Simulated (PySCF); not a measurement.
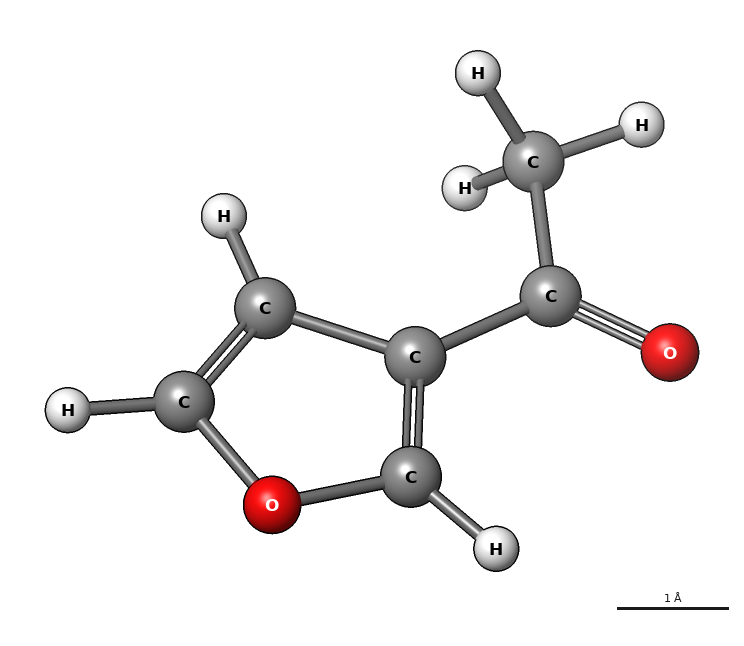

Rendered structure (ball-and-stick style). Double and triple bonds are drawn as two and three sticks.

Description:

Formula C6H6O2. Its SMILES string is `CC(=O)c1ccoc1`. Independent rings (smallest set): 1 of 5 members, 1 of them aromatic. Among its groups: ketone. Coordination: 1 C tetrahedral; 5 C trigonal planar; 1 O bent.

The parts below concern this one geometry. Atoms keep their numbers from picture to picture. Computed geometry: PBE0-D3(BJ)/def2-TZVP optimisation. No frequency run is at hand to confirm it as a minimum.

## Levels of theory compared

No frequency run is at hand to confirm it as a minimum. Program: PySCF 2.14.0.

Tabulate HOMO energy (eV) at these levels: B97-2/pcSseg-2; KT3/pcSseg-2; PBE0/pcSseg-2; WP04/pcSseg-2 in chloroform (IEF-PCM); ωB97X-D/pcSseg-2; ωB97X-D/pcSseg-2 in chloroform (IEF-PCM).

| level | HOMO energy (eV) |
| --- | --- |
| B97-2/pcSseg-2 | −6.88 |
| KT3/pcSseg-2 | −5.90 |
| PBE0/pcSseg-2 | −7.13 |
| WP04/pcSseg-2 in chloroform (IEF-PCM) | −8.16 |
| ωB97X-D/pcSseg-2 | −8.92 |
| ωB97X-D/pcSseg-2 in chloroform (IEF-PCM) | −8.83 |

## Dipole moment

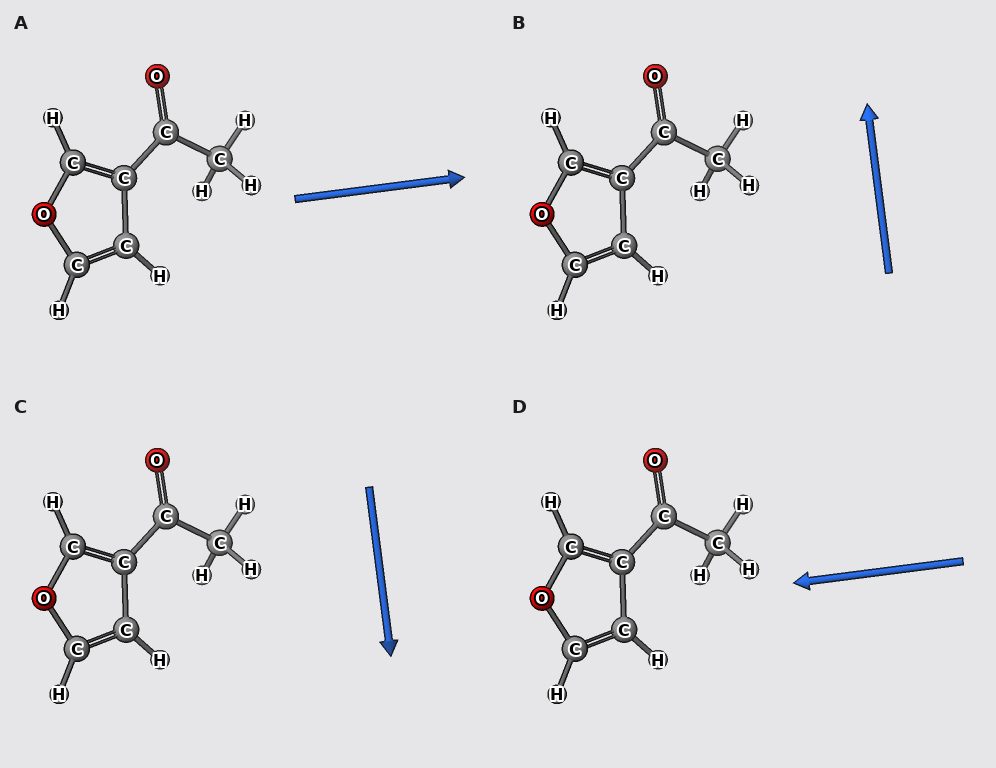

The same molecule four times, each with an arrow. No frequency run is at hand to confirm it as a minimum. Properties computed with ωB97X-D/pcSseg-2 in chloroform (IEF-PCM) (PySCF 2.14.0).

Which arrow points along the dipole moment, from the negative to the positive end?

C. The dipole moment is 4.05 D.

## NMR shielding

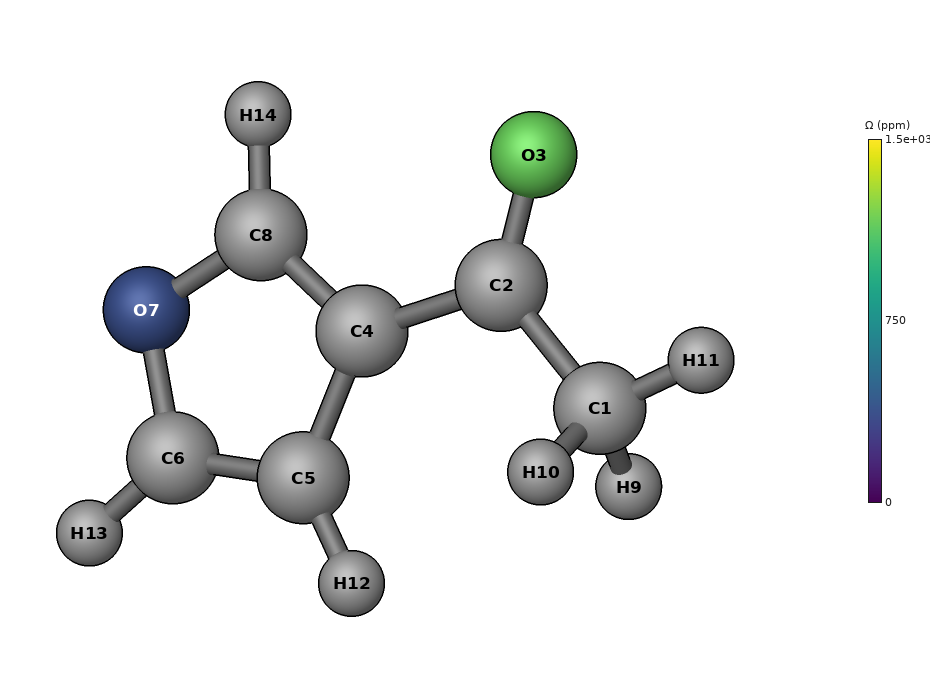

The O atoms are coloured by the span of their shielding tensor. No frequency run is at hand to confirm it as a minimum. Properties computed with GIAO B97-2/pcSseg-2 NMR shielding, non-relativistic, gas phase (PySCF 2.14.0). Principal shieldings σ11 ≤ σ22 ≤ σ33, span Ω = σ33 − σ11, skew κ = 3(σiso − σ22)/Ω.

Which O atom has the most anisotropic shielding?

O3, with a span of 1155 ppm.

Give the shielding tensors of the O atoms.

```
atom     σ11     σ22    σ33    σiso       Ω     κ
  O3  −810.8  −365.8  344.4  −277.4  1155.2  0.23
  O7  −110.7   −66.6  255.5    26.1   366.2  0.76
```

Shieldings and span in ppm.

Wall time of the runs with 14 atoms in the input: WP04/pcSseg-2 NMR shielding, 73 s; B97-2/pcSseg-2 NMR shielding, 83 s; PBE0/pcSseg-2 NMR shielding, 95 s; KT3/pcSseg-2 NMR shielding, 1.7 min; wB97X-D/pcSseg-2 NMR shielding (2 runs), 1.7 to 1.8 min each; PBE0-D3(BJ)/def2-TZVP geometry optimisation, 5.7 min. They ran on one thread of Arm Neoverse V1. This isn't a like-for-like benchmark. The hosts were shared with other jobs.
